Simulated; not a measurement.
**ZrSi3O8: the cell at several levels of theory**

Aim: relax ZrSi3O8 in the tetragonal host structure with PBE, r2SCAN and PBEsol and see how far the functionals disagree on the cell. This is a trial cell built on a prototype, not taken from a measured structure, and it needn't be the compound's ground state.

Program: an electronic-structure code. PAW datasets, plane waves, zero pressure. Computed, not measured; no magnetism was allowed, and the structure may never have been made.

**1. Starting point**

This is the cell as the run starts from it, not yet at rest; its lengths are not the crystal's.

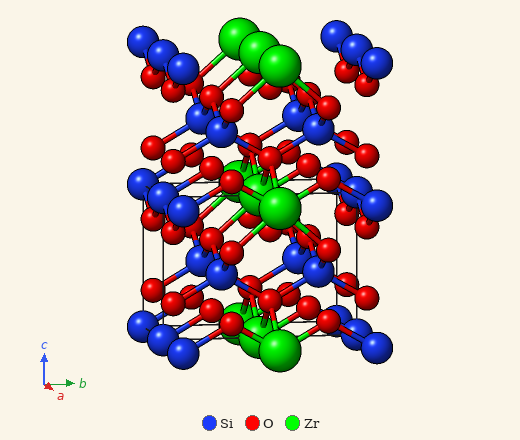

View slightly off an axis; silicon blue, oxygen red, zirconium green. 2×1×2 cells are drawn.

The structure in full:

Space group Pmm2 (No. 25). a = 3.092 Å, b = 6.184 Å, c = 4.495 Å, α = 90.00°, β = 90.00°, γ = 90.00°
```tsv
atom	site	symmetry	x	y	z
Si	2h	m..	0.5000	0.2500	0.5000
Si	1a	mm2	0.0000	0.0000	0.0000
O	1c	mm2	0.5000	0.0000	0.3028
O	2g	m..	0.0000	0.2500	0.1972
O	2g	m..	0.0000	0.2500	0.6972
O	1c	mm2	0.5000	0.0000	0.8028
Zr	1b	mm2	0.0000	0.5000	0.0000
O	1d	mm2	0.5000	0.5000	0.3028
O	1d	mm2	0.5000	0.5000	0.8028
```

**2. Relaxing with PBE**

File input.yaml:

```yaml
crystal:
  lattice:
    - [3.09224225, 0.0, 0.0]
    - [0.0, 6.18448451, 0.0]
    - [0.0, 0.0, 4.49481756]
  atoms:
    - { symbol: Si, position: [0.5, 0.25, 0.5] }
    - { symbol: Si, position: [0.0, 0.0, 0.0] }
    - { symbol: O, position: [0.5, 0.0, 0.30279212] }
    - { symbol: O, position: [0.0, 0.25, 0.19720788] }
    - { symbol: O, position: [0.0, 0.25, 0.69720788] }
    - { symbol: O, position: [0.5, 0.0, 0.80279212] }
    - { symbol: Si, position: [0.5, 0.75, 0.5] }
    - { symbol: Zr, position: [0.0, 0.5, 0.0] }
    - { symbol: O, position: [0.5, 0.5, 0.30279212] }
    - { symbol: O, position: [0.0, 0.75, 0.19720788] }
    - { symbol: O, position: [0.0, 0.75, 0.69720788] }
    - { symbol: O, position: [0.5, 0.5, 0.80279212] }
kpoints:
  mp_grid: { grid: [8, 4, 6] }
hamiltonian:
  xc: pbe
scf:
  occupations: { method: fermi_dirac, width: 0.02 }
relax:
  f_tol: 0.005
  cell: {}
```

The program printed:

```text
Engine: dft, x86_64-unknown-linux-gnu
Pseudopotentials: kind: paw
Pseudopotential: Si, paw, valence charge 4, recommended cutoff 420 eV (normal), Si.paw
Pseudopotential: O, paw, valence charge 6, recommended cutoff 420 eV (normal), O.paw
Pseudopotential: Zr, paw, valence charge 12, recommended cutoff 420 eV (normal), Zr.paw
Functional definition: PBE
  parameter kappa = 0.804
  parameter beta = 0.06672455060314922
  exchange = pbe_x(kappa = kappa, mu = beta*pi^2/3)
  correlation = pbe_c(beta = beta)
Crystal: 12 atoms, lattice volume = 85.959 Å³
Basis set: ecut = 420 eV, 1673 PW (Γ), exchange–correlation on 48×90×64 points (8 copies of the dense FFT grid, shifted against one another)
Bands: 48, of which v1, the nominal top of the filled ones, is band 36 counted from 1 (35 counted from 0)
Symmetry: 4 space group operations
Space group: Pmm2 (ITA 25), of the structure as read, at distance tolerance 4.4e-5 Å
k-points: 60 of 192 (time reversal used)
Non-local potential: Si, projectors of the file, l = 0: 2, l = 1: 2, l = 2: 2
Non-local potential: O, projectors of the file, l = 0: 2, l = 1: 2, l = 2: 1
Non-local potential: Zr, projectors of the file, l = 0: 3, l = 1: 2, l = 2: 2, l = 3: 2
PAW form: soft (Blöchl's): semilocal exchange-correlation on the pseudo side does not see the compensation charge
PAW one-centre angular grid: Si, 110 points (default); XC on 64 Gauss nodes
PAW one-centre angular grid: O, 110 points (default); XC on 64 Gauss nodes
PAW one-centre angular grid: Zr, 590 points (default); XC on 64 Gauss nodes
Initial density: superposition of atomic densities (neutral atoms: chi_scale 0, normalization atom), corrected by the library's trained network
Initial wavefunctions: pseudopotential atomic-orbital guess
Functional: x = pbe(κ = 0.804, μ = 0.2195149727645171), c = pbe(β = 0.06672455060314922)
SCF iter   1: F=—  HF=-10628.733890 eV  |F-HF|=—  |Δ(HF+E_count)|=         —  Δρ=9.44e-3  dr2=4.07e-2  ethr=1.77e-3  ⟨swp⟩=6.7  Hψ=12872  notcnv=0  defer=6
preconditioner: auto → Resta (q_TF=auto, 2.649 Å⁻¹)  ε∞=4.4  [insulator: Δε(μ)=3.368 eV  Ē_g=18.259 eV  σ=0.020 eV  W_gap=1.00  n_scr=24 (ndim 8)  ℏωp=33.5 eV  f_vac=0.001  D(μ)=0.00/eV (n_scr^D=0)  ε∞_Penn≈4.4]
SCF iter   2: F=—  HF=-10628.728761 eV  |F-HF|=—  |Δ(HF+E_count)|=   5.13e-3  Δρ=4.60e-3  dr2=9.84e-3  ethr=5.65e-5  ⟨swp⟩=2.3  Hψ=5034  notcnv=0  defer=420
SCF iter   3: F=—  HF=-10628.727866 eV  |F-HF|=—  |Δ(HF+E_count)|=   8.94e-4  Δρ=1.50e-3  dr2=1.49e-3  ethr=1.37e-5  ⟨swp⟩=2.1  Hψ=4219  notcnv=0  defer=420
SCF iter   4: F=—  HF=-10628.727653 eV  |F-HF|=—  |Δ(HF+E_count)|=   2.14e-4  Δρ=3.58e-4  dr2=9.90e-5  ethr=2.07e-6  ⟨swp⟩=2.0  Hψ=4001  notcnv=0  defer=420
SCF iter   5: F=—  HF=-10628.728034 eV  |F-HF|=—  |Δ(HF+E_count)|=   3.81e-4  Δρ=1.56e-4  dr2=1.28e-5  ethr=1.37e-7  ⟨swp⟩=2.0  Hψ=4546  notcnv=0  defer=420
SCF iter   6: F=—  HF=-10628.728034 eV  |F-HF|=—  |Δ(HF+E_count)|=   3.07e-7  Δρ=4.50e-5  dr2=1.06e-6  ethr=1.78e-8  ⟨swp⟩=2.0  Hψ=4326  notcnv=0  defer=420
SCF iter   7: F=—  HF=-10628.728035 eV  |F-HF|=—  |Δ(HF+E_count)|=   8.22e-7  Δρ=1.35e-5  dr2=1.24e-7  ethr=1.47e-9  ⟨swp⟩=2.0  Hψ=4217  notcnv=0  defer=420
SCF iter   8: F=-10628.728035 eV  HF=-10628.728035 eV  |F-HF|=3.25e-9  |Δ(HF+E_count)|=   1.03e-7  Δρ=5.79e-6  dr2=2.00e-8  ethr=1.39e-10  ⟨swp⟩=4.8  Hψ=9405  notcnv=0
SCF 1 converged in 8 iterations: F = -10628.728035 eV  dr2 = 2.00e-8
relax step   1: F+E_penalty+E_count = -10628.72803460 eV  Δ(F+E_penalty+E_count) = +0.000e0 eV  max|allowed force component| = 9.106e0 eV/Å  Δτ_max = 0.0000 Å  P = +98.131 GPa  Ω = 85.959 Å³  (8 SCF iters, dr2 threshold 1.00e-7 eV, accepted)
[... from here on, the SCF cycles and remarks between the steps are left out, and one step in 2 is shown ...]
relax step   2: F+E_penalty+E_count = -10635.28093162 eV  Δ(F+E_penalty+E_count) = -6.553e0 eV  max|allowed force component| = 2.968e0 eV/Å  Δτ_max = 0.1131 Å  P = +34.172 GPa  Ω = 95.798 Å³  energy of the carried Pulay correction = -5.753e-2 eV  (8 SCF iters, dr2 threshold 1.20e-6 eV, accepted)
relax step   4: F+E_penalty+E_count = -10638.70763942 eV  Δ(F+E_penalty+E_count) = -1.298e0 eV  max|allowed force component| = 1.275e0 eV/Å  Δτ_max = 0.1810 Å  P = -2.163 GPa  Ω = 107.865 Å³  energy of the carried Pulay correction = -1.202e-1 eV  (7 SCF iters, dr2 threshold 1.20e-6 eV, accepted)
relax step   6: F+E_penalty+E_count = -10639.13034781 eV  Δ(F+E_penalty+E_count) = -9.173e-2 eV  max|allowed force component| = 4.849e-1 eV/Å  Δτ_max = 0.0720 Å  P = +0.688 GPa  Ω = 109.168 Å³  energy of the carried Pulay correction = -1.265e-1 eV  (6 SCF iters, dr2 threshold 1.20e-6 eV, accepted)
relax step   8: F+E_penalty+E_count = -10639.17796294 eV  Δ(F+E_penalty+E_count) = -2.408e-2 eV  max|allowed force component| = 3.280e-1 eV/Å  Δτ_max = 0.0235 Å  P = -0.521 GPa  Ω = 109.081 Å³  energy of the carried Pulay correction = -1.261e-1 eV  (6 SCF iters, dr2 threshold 1.20e-6 eV, accepted)
relax step  10: F+E_penalty+E_count = -10639.30796506 eV  Δ(F+E_penalty+E_count) = -8.167e-2 eV  max|allowed force component| = 3.466e-1 eV/Å  Δτ_max = 0.0473 Å  P = -0.447 GPa  Ω = 108.483 Å³  energy of the carried Pulay correction = -1.232e-1 eV  (6 SCF iters, dr2 threshold 1.20e-6 eV, accepted)
relax step  12: F+E_penalty+E_count = -10639.31582461 eV  Δ(F+E_penalty+E_count) = -2.888e-3 eV  max|allowed force component| = 3.163e-1 eV/Å  Δτ_max = 0.0211 Å  P = +0.299 GPa  Ω = 108.083 Å³  energy of the carried Pulay correction = -1.212e-1 eV  (6 SCF iters, dr2 threshold 1.20e-6 eV, accepted)
relax step  14: F+E_penalty+E_count = -10639.32064435 eV  Δ(F+E_penalty+E_count) = -4.820e-3 eV  max|allowed force component| = 7.858e-2 eV/Å  Δτ_max = 0.0134 Å  P = +0.057 GPa  Ω = 108.196 Å³  energy of the carried Pulay correction = -1.218e-1 eV  (11 SCF iters, accepted)
relax step  16: F+E_penalty+E_count = -10639.32093955 eV  Δ(F+E_penalty+E_count) = -2.604e-4 eV  max|allowed force component| = 5.231e-3 eV/Å  Δτ_max = 0.0013 Å  P = +0.045 GPa  Ω = 108.211 Å³  energy of the carried Pulay correction = -1.219e-1 eV  (4 SCF iters, dr2 threshold 7.82e-8 eV, accepted)
relax step  18: F+E_penalty+E_count = -10640.19748624 eV  Δ(F+E_penalty+E_count) = -8.766e-1 eV  max|allowed force component| = 8.473e-2 eV/Å  Δτ_max = 0.0000 Å  P = +9.123 GPa  Ω = 108.221 Å³  stress off target by 1.47e1 GPa  SCF on the basis re-selected at this cell (its energy is not comparable with the rows above)  (10 SCF iters)
relax step  20: F+E_penalty+E_count = -10640.53105705 eV  Δ(F+E_penalty+E_count) = -5.414e-2 eV  max|allowed force component| = 1.204e0 eV/Å  Δτ_max = 0.0939 Å  P = +1.276 GPa  Ω = 116.685 Å³  energy of the carried Pulay correction = -6.607e-2 eV  (8 SCF iters, dr2 threshold 1.20e-6 eV, accepted)
relax step  22: F+E_penalty+E_count = -10640.56398664 eV  Δ(F+E_penalty+E_count) = -5.286e-2 eV  max|allowed force component| = 8.337e-2 eV/Å  Δτ_max = 0.0248 Å  P = -0.155 GPa  Ω = 119.240 Å³  energy of the carried Pulay correction = -9.411e-2 eV  (6 SCF iters, dr2 threshold 1.20e-6 eV, accepted)
relax step  24: F+E_penalty+E_count = -10640.56453671 eV  Δ(F+E_penalty+E_count) = +6.232e-4 eV  max|allowed force component| = 1.754e-2 eV/Å  Δτ_max = 0.0036 Å  P = -0.114 GPa  Ω = 119.296 Å³  energy of the carried Pulay correction = -9.482e-2 eV  (6 SCF iters, dr2 threshold 1.32e-7 eV, accepted)
relax step  26: F+E_penalty+E_count = -10640.56491519 eV  Δ(F+E_penalty+E_count) = -4.128e-4 eV  max|allowed force component| = 6.199e-3 eV/Å  Δτ_max = 0.0006 Å  P = +0.018 GPa  Ω = 119.268 Å³  energy of the carried Pulay correction = -9.449e-2 eV  (6 SCF iters, dr2 threshold 6.66e-9 eV, accepted)
relax step  28: F+E_penalty+E_count = -10640.72914478 eV  Δ(F+E_penalty+E_count) = -1.642e-1 eV  max|allowed force component| = 1.470e-2 eV/Å  Δτ_max = 0.0000 Å  P = +0.829 GPa  Ω = 119.268 Å³  stress off target by 2.45e0 GPa  SCF on the basis re-selected at this cell (its energy is not comparable with the rows above)  (7 SCF iters)
relax step  30: F+E_penalty+E_count = -10640.74036927 eV  Δ(F+E_penalty+E_count) = +4.777e-3 eV  max|allowed force component| = 1.039e-1 eV/Å  Δτ_max = 0.0500 Å  P = +0.365 GPa  Ω = 124.879 Å³  energy of the carried Pulay correction = -3.439e-2 eV  (7 SCF iters, dr2 threshold 1.20e-6 eV, accepted)
relax step  32: F+E_penalty+E_count = -10640.74203805 eV  Δ(F+E_penalty+E_count) = -7.680e-4 eV  max|allowed force component| = 2.139e-2 eV/Å  Δτ_max = 0.0016 Å  P = -0.060 GPa  Ω = 124.792 Å³  energy of the carried Pulay correction = -3.376e-2 eV  (5 SCF iters, dr2 threshold 2.90e-7 eV, accepted)
relax step  34: F+E_penalty+E_count = -10640.74224993 eV  Δ(F+E_penalty+E_count) = +5.497e-5 eV  max|allowed force component| = 3.598e-3 eV/Å  Δτ_max = 0.0003 Å  P = +0.001 GPa  Ω = 124.772 Å³  energy of the carried Pulay correction = -3.362e-2 eV  (5 SCF iters, dr2 threshold 1.09e-8 eV, accepted)
relax step  36: F+E_penalty+E_count = -10640.78663549 eV  Δ(F+E_penalty+E_count) = +3.124e-3 eV  max|allowed force component| = 1.647e-2 eV/Å  Δτ_max = 0.0299 Å  P = +0.117 GPa  Ω = 126.859 Å³  energy of the carried Pulay correction = -1.072e-2 eV  (7 SCF iters, dr2 threshold 1.20e-6 eV, accepted)
relax step  38: F+E_penalty+E_count = -10640.78400360 eV  Δ(F+E_penalty+E_count) = +2.632e-3 eV  max|allowed force component| = 6.808e-3 eV/Å  Δτ_max = 0.0078 Å  P = +0.005 GPa  Ω = 127.470 Å³  energy of the carried Pulay correction = -1.412e-2 eV  (11 SCF iters, accepted)
relax step  40: F+E_penalty+E_count = -10640.78237849 eV  Δ(F+E_penalty+E_count) = +8.878e-5 eV  max|allowed force component| = 4.798e-3 eV/Å  Δτ_max = 0.0002 Å  P = -0.017 GPa  Ω = 127.772 Å³  energy of the carried Pulay correction = -1.585e-2 eV  (5 SCF iters, dr2 threshold 1.78e-9 eV, accepted)
relax step  42: F+E_penalty+E_count = -10640.79744485 eV  Δ(F+E_penalty+E_count) = +3.904e-3 eV  max|allowed force component| = 1.143e-2 eV/Å  Δτ_max = 0.0156 Å  P = +0.050 GPa  Ω = 128.899 Å³  energy of the carried Pulay correction = -5.470e-3 eV  (7 SCF iters, dr2 threshold 2.18e-7 eV, accepted)
relax step  44: F+E_penalty+E_count = -10640.79571138 eV  Δ(F+E_penalty+E_count) = +5.940e-5 eV  max|allowed force component| = 5.419e-3 eV/Å  Δτ_max = 0.0002 Å  P = +0.004 GPa  Ω = 129.258 Å³  energy of the carried Pulay correction = -7.299e-3 eV  (5 SCF iters, dr2 threshold 1.99e-9 eV, accepted)
relax step  46: F+E_penalty+E_count = -10640.80356106 eV  Δ(F+E_penalty+E_count) = -7.846e-3 eV  max|allowed force component| = 3.932e-3 eV/Å  Δτ_max = 0.0000 Å  P = +0.025 GPa  Ω = 129.257 Å³  stress off target by 1.29e-1 GPa  SCF on the basis re-selected at this cell (its energy is not comparable with the rows above)  (6 SCF iters)
relax step  48: F+E_penalty+E_count = -10640.80034939 eV  Δ(F+E_penalty+E_count) = +5.283e-4 eV  max|allowed force component| = 6.522e-3 eV/Å  Δτ_max = 0.0009 Å  P = -0.026 GPa  Ω = 130.000 Å³  energy of the carried Pulay correction = -3.553e-3 eV  (6 SCF iters, dr2 threshold 4.43e-9 eV, accepted)
relax step  50: F+E_penalty+E_count = -10640.80410955 eV  Δ(F+E_penalty+E_count) = -3.716e-3 eV  max|allowed force component| = 1.359e-3 eV/Å  Δτ_max = 0.0000 Å  P = +0.016 GPa  Ω = 129.992 Å³  stress off target by 6.49e-2 GPa  SCF on the basis re-selected at this cell (its energy is not comparable with the rows above)  (6 SCF iters)
relax step  52: F+E_penalty+E_count = -10640.80433836 eV  Δ(F+E_penalty+E_count) = -1.789e-3 eV  max|allowed force component| = 1.546e-3 eV/Å  Δτ_max = 0.0000 Å  P = +0.013 GPa  Ω = 130.340 Å³  stress off target by 2.97e-2 GPa  SCF on the basis re-selected at this cell (its energy is not comparable with the rows above)  (6 SCF iters)
[... 1 line left out ...]
SCF converged after 6 iterations
Free energy (F): -10640.804338 eV
Harris-Foulkes:  -10640.804338 eV  (|F-HF|=4.37e-11)
Internal energy: -10640.804338 eV  (E = F + TS)
E sigma→0 (E₀):  -10640.804338 eV
Fermi energy:    8.638636 eV
--- Per-component energies (eV) ---
  E_band       = -206.708106
  E_kinetic    = 1892.938018
  E_local      = -4396.181257  (includes V_loc(G=0)·N_el)
  E_nonlocal   = 525.508553
  E_hartree    = 1621.170567
  E_xc         = -925.323154
  E_vxc        = -1095.721412  (∫ρ·V_xc dr)
  E_paw        = -5758.530618  (= ΣΔE_a)
  E_vpaw       = -375.612998  (= ΣTr[D̂ρ^β])
  E_aug_tail   = 0.019845  (compensation charges beyond the density's cutoff)
  E_ewald      = -3600.406294
  E_smearing   = -0.000000  (= −TS)
  E_closure    = -0.000000  (closes the sum)
  Σ components = -10640.804338   (vs F -10640.804338, Δ=0.00e0)
--- Forces (eV/Å), atoms counted from 1 ---
  atom   1  Si     0.00000000    -0.00008940     0.00064317
  atom   2  Si     0.00000000     0.00000000    -0.00103650
  atom   3  O      0.00000000     0.00000000    -0.00039504
  atom   4  O     -0.00000000     0.00154604     0.00047506
  atom   5  O      0.00000000     0.00012060    -0.00041435
  atom   6  O      0.00000000     0.00000000    -0.00050297
  atom   7  Si     0.00000000     0.00008940     0.00064317
  atom   8  Zr     0.00000000     0.00000000     0.00099191
  atom   9  O      0.00000000     0.00000000     0.00017314
  atom  10  O      0.00000000    -0.00154604     0.00047506
  atom  11  O      0.00000000    -0.00012060    -0.00041435
  atom  12  O      0.00000000     0.00000000    -0.00064318
  max |Σ_I F_I| component: 4.87e-6 eV/Å
--- Stress (GPa, compression-positive) ---
        0.005813       0.000000       0.000000
        0.000000       0.002202       0.000000
        0.000000       0.000000       0.029666
  P = ⅓ Tr σ = 0.0126 GPa (0.126 kbar)
--- Band table (eV; the first three rows and the last of 60) ---
[... 4 lines left out ...]
--- Relaxed structure (45 steps of the walk, 43 accepted, 7 SCFs on fresh bases) ---
  F+E_penalty+E_count = -10640.80433836 eV   max|allowed force component| = 1.546e-3 eV/Å   (the final SCF, on the basis selected at the relaxed cell)
  cell:  # Å, volume = 130.3402 Å³
    - [3.5520766068364016, 0.0, 0.0]
    - [0.0, 5.772172827586697, 0.0]
    - [0.0, 0.0, 6.357064354687388]
  atoms:
    - { symbol: Si, position: [0.5, 0.24701063471921347, 0.5758608320936633] }
    - { symbol: Si, position: [-4.6549781658501035e-35, 1.1157753028255275e-19, -0.09568918616320145] }
    - { symbol: O, position: [0.5, 1.1157753028255275e-19, 0.43545390757067165] }
    - { symbol: O, position: [-3.287679701107371e-34, 0.20713315872559182, 0.08609252130480305] }
    - { symbol: O, position: [-2.9568032043013007e-34, 0.2320992053257231, 0.6666347837324499] }
    - { symbol: O, position: [0.5, 1.1157753028255275e-19, 0.8249820407413593] }
    - { symbol: Si, position: [0.5, 0.752989365280787, 0.5758608320936633] }
    - { symbol: Zr, position: [-4.6549781658501035e-35, 0.5, -0.049413290393479636] }
    - { symbol: O, position: [0.5, 0.5, 0.4292953455034074] }
    - { symbol: O, position: [-1.321884043612485e-34, 0.7928668412744082, 0.08609252130480305] }
    - { symbol: O, position: [-2.3193793648660816e-35, 0.7679007946742771, 0.6666347837324499] }
    - { symbol: O, position: [0.5, 0.5, 0.7981949084794089] }
```

Run time: 2.3 min. Hardware: 1 × NVIDIA H100 80GB HBM3 with 2 threads of AMD EPYC 7R13 (Zen 3), shared host; peak host memory 1.4 GiB.

The steps: (the first and last twelve)

```
step  energy change (meV/atom)  largest force (eV/Å)  pressure (GPa)  volume (Å³/atom)
   1                       0.0                9.1064           98.13             7.163
   2                    -546.1                2.9682           34.17             7.983
   3                    -723.5                2.6611            7.52             8.596
   4                    -831.6                1.2755           -2.16             8.989
   5                    -859.2                1.0243           -0.56             9.152
   6                    -866.9                0.4849            0.69             9.097
   7                    -868.8                0.3013           -0.51             9.101
   8                    -870.8                0.3280           -0.52             9.090
   9                    -874.9                0.6197            2.57             8.978
  10                    -881.7                0.3466           -0.45             9.040
  11                    -882.1                0.2487            0.37             9.013
  12                    -882.3                0.3163            0.30             9.007
  41                   -1006.1                0.0036            0.06            10.648
  42                   -1005.8                0.0114            0.05            10.742
  43                   -1005.6                0.0056            0.00            10.770
  44                   -1005.6                0.0054            0.00            10.771
  45                   -1005.6                0.0042            0.00            10.771
  46                   -1006.3                0.0039            0.02            10.771
  47                   -1006.1                0.0084            0.02            10.824
  48                   -1006.0                0.0065           -0.03            10.833
  49                   -1006.0                0.0013            0.00            10.833
  50                   -1006.3                0.0014            0.02            10.833
  51                   -1006.2                0.0014            0.01            10.862
  52                   -1006.4                0.0015            0.01            10.862
```

A star marks a trial step that the optimiser took back.

Steps 41, 46, 50, 52 solve the same cell on a plane-wave basis chosen anew, so the energy can jump there without a move.

The table lists every geometry solved, with passes on a fresh basis, whose energies don't compare exactly with the rows above.

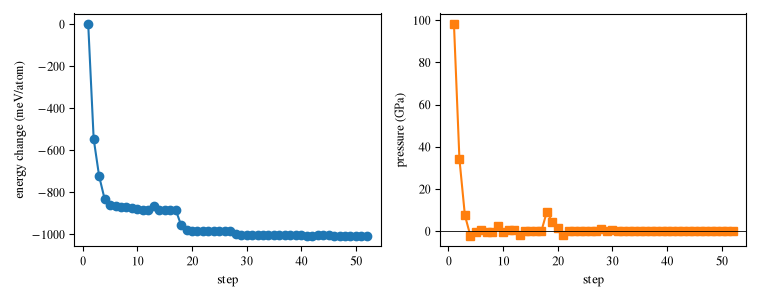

How energy and pressure fell into place.

Edges and angles are those of the input's own cell, so that the axes keep their names.

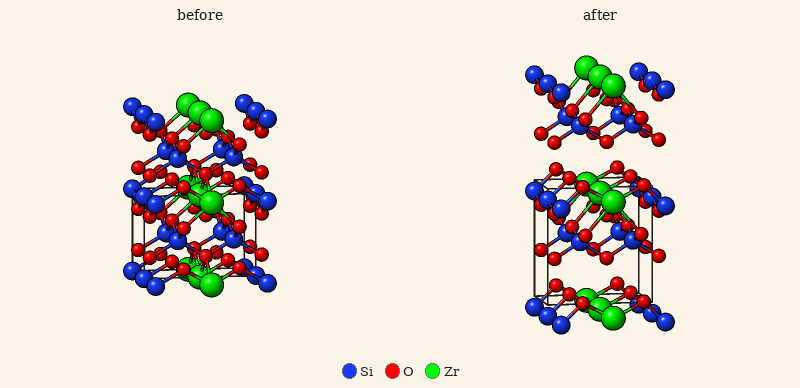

The cell before (left) and after (right), drawn at the same scale.

|  | before | after | change |
| --- | --- | --- | --- |
| a (Å) | 3.092 | 3.552 | +14.87 % |
| b (Å) | 6.184 | 5.772 | -6.67 % |
| c (Å) | 4.495 | 6.357 | +41.43 % |
| α (°) | 90.000 | 90.000 | +0.00 % |
| β (°) | 90.000 | 90.000 | +0.00 % |
| γ (°) | 90.000 | 90.000 | +0.00 % |
| volume (Å³/atom) | 7.163 | 10.862 | +51.63 % |
| shortest distance (Å) | 1.782 | 1.663 | -6.70 % |
| space group | Pmm2 | Pmm2 | same |

(Part 1 of 3 ends here.)
